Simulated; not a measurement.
# Calculations on C2H10OSi

### Relaxation

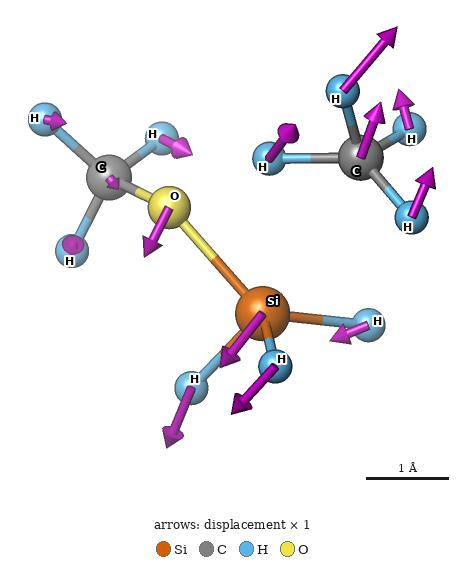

This is a relaxation of C2H10OSi (started from a transition state, displaced along its imaginary mode). The starting structure is drawn; purple arrows show the displacements, at their true length. The two geometries are superimposed by the best rigid fit.

The picture is a ball-and-stick view, seen at a tilt.

The calculation used RKS PBE0-D4/def2-TZVP.

Input file:
```yaml
crystal:
  periodic: [false, false, false]
  atoms:
    - {symbol: Si, position_ang: [-0.832083, 0.659536, 0.574062]}
    - {symbol: C, position_ang: [-0.167419, -1.602953, 0.857968]}
    - {symbol: H, position_ang: [-1.086668, 1.997307, 0.013850]}
    - {symbol: H, position_ang: [-2.084761, -0.071755, 0.106064]}
    - {symbol: H, position_ang: [-0.867200, 0.842112, 2.095459]}
    - {symbol: H, position_ang: [0.432997, -0.751097, 0.253576]}
    - {symbol: O, position_ang: [0.744286, 0.578328, -0.135861]}
    - {symbol: C, position_ang: [1.083497, 0.974903, -1.440388]}
    - {symbol: H, position_ang: [-0.639327, -2.176577, 0.080808]}
    - {symbol: H, position_ang: [-0.858546, -1.601858, 1.737078]}
    - {symbol: H, position_ang: [0.746622, -2.090751, 1.198757]}
    - {symbol: H, position_ang: [0.680666, 0.271006, -2.194348]}
    - {symbol: H, position_ang: [0.674811, 1.966501, -1.603862]}
    - {symbol: H, position_ang: [2.173226, 1.005398, -1.543163]}
basis:
  gaussian: {orbitals: def2-TZVP}
hamiltonian: {xc: pbe0, dispersion: d4}
relax: {f_tol: 0.005, max_steps: 200}
```

Launched with:
```bash
dft run in.yaml --threads 8 --pin off --events-out ev --progress --plain --max-ram 19148MiB
```

Q: What happened in the run?

A: The energy falls by 48.4 kcal/mol in 31 geometry steps. Largest force component: 1.5 eV/Å at the start, 0.0044 eV/Å at the end. The atom that moves furthest after the best rigid fit is H11 (1.04 Å). By element the largest moves are H 1.04 Å, Si 0.89 Å, C 0.75 Å, O 0.69 Å. Near-neighbour distances that change, for instance: Si1–C2 2.375 → 3.992 Å, Si1–H6 1.922 → 3.384 Å, H6–O7 1.420 → 2.722 Å, C2–H6 1.205 → 1.090 Å. Bond angles that change, for instance: H6–C2–H10 134.6° → 109.5°, H3–Si1–O7 92.5° → 110.7°, H6–C2–H11 93.2° → 109.7°.

### Relaxation

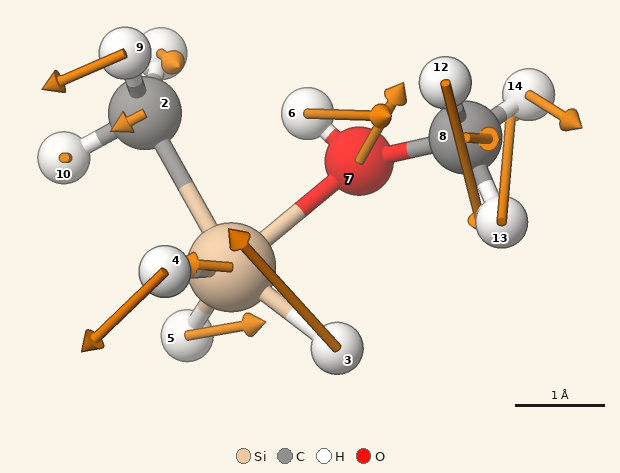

This is a relaxation of C$_{2}$H$_{10}$OSi (started from a transition state, displaced along its imaginary mode). The starting structure is drawn; orange arrows show the displacements, at their true length. The two geometries are superimposed by the best rigid fit.

The picture is a ball-and-stick view, seen at a tilt.

Method: RKS PBE0-D4/def2-TZVP. Set-up: force threshold 0.005 eV/Å; at most 200 steps.

What happened in the run?

Answer. The largest moves after the best rigid fit, 2.39 Å, are those of H atoms. Largest moves by element: H 2.39 Å, O 1.28 Å, Si 0.73 Å, C 0.73 Å. Near-neighbour distances that change, for instance: O–Si 1.971 → 3.311 Å, H–Si 2.050 → 3.041 Å, C–Si 2.055 → 1.866 Å, H–O 0.795 → 0.960 Å. Bonds break, among them: O–Si (1.97 → 3.31 Å). Among the angles between lasting bonds that change: C–Si–H 157.3° → 111.2°, C–Si–H 89.8° → 111.2°, Si–C–H 128.6° → 109.5°. Among other motions, groups turn about C–O by about 25°. Over 73 accepted moves (83 points after the start) the energy falls by 68.3 kcal/mol. Largest force component: 17 eV/Å at the start, 0.0022 eV/Å at the end. The line search rejected the trial steps at points 20, 21, 26, 28, 41, 42, 45, 46 and more of the run, counted from 0. The forces were under the threshold at step 39 (counted from 0), but the run went on from there. Cost: 2 min on 8 threads of Arm Neoverse V2 (shared host).

### Reaction

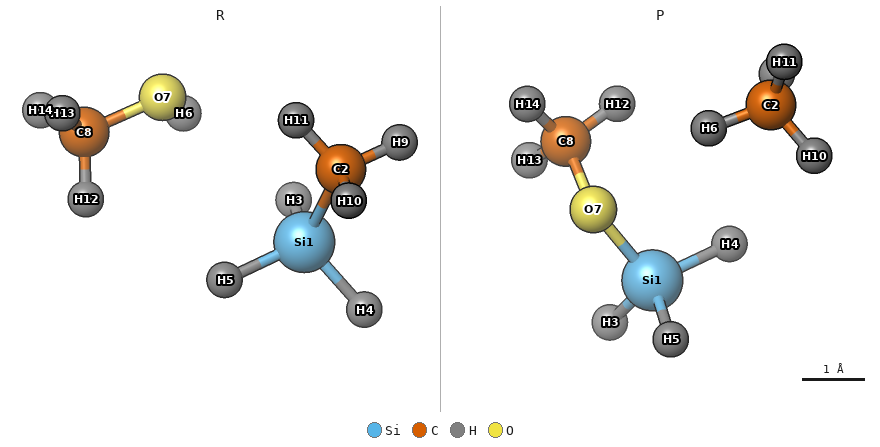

Reactant (R) and product (P) of one elementary step of C$_{2}$H$_{10}$OSi. Style: ball-and-stick. Shown at a tilt.

Stationary points at PBE0-D4/def2-TZVP, single-point energies with CCSD(T)/CBS, B97M-V, B3LYP-D4, CCSD(T) (def2-TZVPP where no basis is named). The energies are electronic, without zero-point or thermal terms, and both ends are the minima reached downhill from the saddle, with any fragments still in contact. CCSD(T)/CBS stands for a frozen-core estimate: MP2 correlation extrapolated from def2-TZVPP and def2-QZVPP, CCSD(T) minus MP2 from the smaller set.

R:
```xyz
14

Si   -1.5110   -0.0207    0.7874
C    -0.6033   -1.5878    1.2351
H    -1.8784   -0.0037   -0.6591
H    -2.7796    0.1058    1.5577
H    -0.6903    1.1893    1.0642
H     0.1600    0.1855   -1.7452
O     1.0169    0.0075   -1.3501
C     1.7256    1.2224   -1.2447
H    -1.2197   -2.4666    1.0329
H    -0.3413   -1.5937    2.2955
H     0.3128   -1.6585    0.6461
H     1.2079    1.9496   -0.6081
H     2.6884    0.9927   -0.7875
H     1.9120    1.6782   -2.2243
```

P:
```xyz
14

Si   -0.9907    1.5268    0.4710
C     0.1704   -2.2769    0.8193
H    -1.5027    2.7736   -0.1649
H    -1.8889    0.4068    0.0734
H    -0.9670    1.6725    1.9441
H     0.7474   -1.3530    0.8428
O     0.5578    1.2307    0.0077
C     0.9064    0.9936   -1.3361
H    -0.2469   -2.4212   -0.1774
H    -0.6418   -2.2165    1.5435
H     0.8150   -3.1198    1.0675
H     0.4070    0.0997   -1.7279
H     0.6488    1.8464   -1.9752
H     1.9851    0.8371   -1.3877
```

### Predict the saddle point between them and the barrier.

Counted by bonded pieces, R holds CH₄O + CH₆Si and P holds CH₄ + CH₆OSi. From R over the saddle to P, bonds form: Si1–O7 (3.31 → 1.85 → 1.64 Å), C2–H6 (3.55 → 1.52 → 1.09 Å). Bonds break: Si1–C2 (1.87 → 2.21 → 3.99 Å), H6–O7 (0.96 → 1.10 → 2.72 Å). The saddle has one imaginary mode, 1067i cm⁻¹. With CCSD(T)/CBS the barrier is 2.02 eV from R and 2.93 eV from P, and P lies 0.91 eV below R.

| level | barrier from R (eV) | barrier from P (eV) | P less R (eV) |
| --- | --- | --- | --- |
| CCSD(T)/CBS | 2.02 | 2.93 | −0.91 |
| B97M-V | 2.02 | 2.92 | −0.90 |
| B3LYP-D4 | 2.01 | 2.94 | −0.93 |
| CCSD(T) | 2.04 | 2.94 | −0.90 |

Saddle geometry:

```xyz
14

Si   -0.8953    0.5493    0.6248
C    -0.2479   -1.5539    0.8751
H    -1.0494    1.9385    0.0420
H    -2.1697   -0.0573    0.1364
H    -0.8637    0.8125    2.0844
H     0.6231   -0.5521    0.1341
O     0.7889    0.5021   -0.1400
C     1.1049    0.9524   -1.4524
H    -0.6730   -2.1939    0.0966
H    -0.8888   -1.6354    1.7554
H     0.7150   -1.9855    1.1860
H     0.7018    0.2688   -2.2040
H     0.6658    1.9405   -1.5882
H     2.1884    1.0140   -1.5501
```

The saddle point in the same view, with dashed sticks for the bonds that form or break:

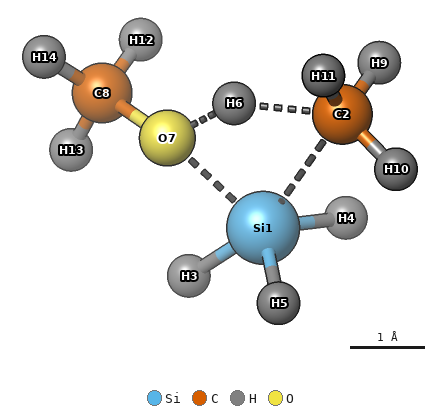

Limits of the set-up: the start holds two separate molecules, 2.3 Å apart at their closest, whose relative position is a soft coordinate.

### Path

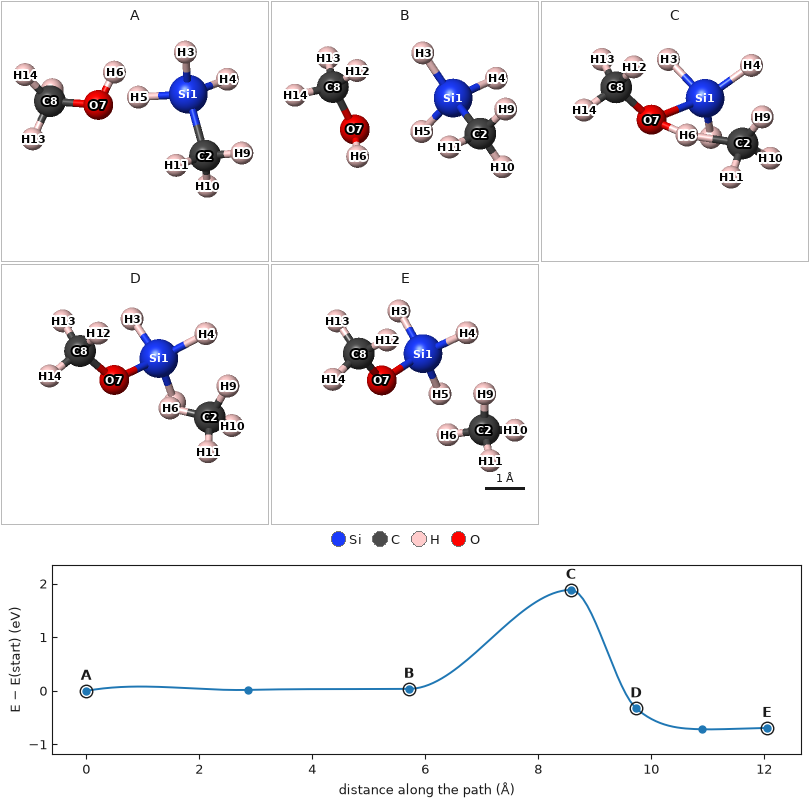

NEB run on C$_{2}$H$_{10}$OSi, made up at the start of CH6Si and CH₄O. Images are numbered from 0 (start) to 6 (end). Frames A to E are images 0, 2, 3, 4, 6. A ball-and-stick model, seen from a free direction.

All numbers below come from RKS PBE0-D4/def2-SVP.

The input:
```yaml
crystal:
  periodic: [false, false, false]
  atoms:
    - {symbol: Si, position_ang: [-1.662543, -0.166710, 0.334097]}
    - {symbol: C, position_ang: [-0.735035, -1.401357, 1.380802]}
    - {symbol: H, position_ang: [-1.568199, -0.508718, -1.115649]}
    - {symbol: H, position_ang: [-3.111063, -0.147165, 0.680795]}
    - {symbol: H, position_ang: [-1.135157, 1.213181, 0.512854]}
    - {symbol: H, position_ang: [0.660441, -0.133707, -1.628372]}
    - {symbol: O, position_ang: [1.370948, -0.055470, -0.987145]}
    - {symbol: C, position_ang: [1.844575, 1.273041, -0.999229]}
    - {symbol: H, position_ang: [-1.136828, -2.407803, 1.244490]}
    - {symbol: H, position_ang: [-0.811995, -1.145773, 2.439997]}
    - {symbol: H, position_ang: [0.318232, -1.402111, 1.094863]}
    - {symbol: H, position_ang: [1.064632, 1.992908, -0.724341]}
    - {symbol: H, position_ang: [2.642680, 1.334969, -0.258966]}
    - {symbol: H, position_ang: [2.259411, 1.554817, -1.974197]}
basis:
  gaussian: {orbitals: def2-SVP}
hamiltonian: {xc: pbe0, dispersion: d4}
neb:
  images: 5
  climbing: true
  max_iterations: 40
  initial_path: idpp
  final_atoms:
    - {symbol: Si, position_ang: [-0.967663, 1.551492, 0.436941]}
    - {symbol: C, position_ang: [0.123172, -2.265591, 0.858073]}
    - {symbol: H, position_ang: [-1.452099, 2.796325, -0.223906]}
    - {symbol: H, position_ang: [-1.882006, 0.440908, 0.049727]}
    - {symbol: H, position_ang: [-0.954169, 1.721165, 1.907608]}
    - {symbol: H, position_ang: [0.716137, -1.351642, 0.871561]}
    - {symbol: O, position_ang: [0.579332, 1.220762, -0.007552]}
    - {symbol: C, position_ang: [0.935349, 0.955296, -1.344088]}
    - {symbol: H, position_ang: [-0.287928, -2.419086, -0.139812]}
    - {symbol: H, position_ang: [-0.694108, -2.179002, 1.573954]}
    - {symbol: H, position_ang: [0.750635, -3.115392, 1.125913]}
    - {symbol: H, position_ang: [0.423638, 0.063907, -1.725599]}
    - {symbol: H, position_ang: [0.698321, 1.801803, -1.999374]}
    - {symbol: H, position_ang: [2.011489, 0.779154, -1.383445]}
```

Run as
```bash
dft run in.yaml --threads 8 --pin off --events-out ev --progress --plain --max-ram 19148MiB
```

### Read off the barrier and say what moves.

Breaking: H6–O7 (0.96 → 1.13 at the top → 2.72 Å), Si1–C2 (1.87 → 2.23 at the top → 3.99 Å). Forming: C2–H6 (3.55 → 1.48 at the top → 1.09 Å), Si1–O7 (3.31 → 1.89 at the top → 1.64 Å). The highest point, image 3, lies 1.88 eV above the start and 2.58 eV above the end; the end is at −0.69 eV relative to the start. Image 5 lies below both ends, at −0.72 eV, so an end isn't at the bottom of its valley. The band converged in 29 iterations. The largest component of the band force went from 4.2 to 0.045 eV/Å. The climbing image converged on the top of the path. The largest force component is 0.66 eV/Å at the start and 0.57 eV/Å at the end; unless such forces sit on atoms held in place, that end is no minimum, and the barrier measured from it can be far off.

Limits of the set-up: the start holds two separate molecules, 2.3 Å apart at their closest, whose relative position is a soft coordinate.

The run took 2.3 min on 8 threads of Arm Neoverse V2, with other jobs on the host.
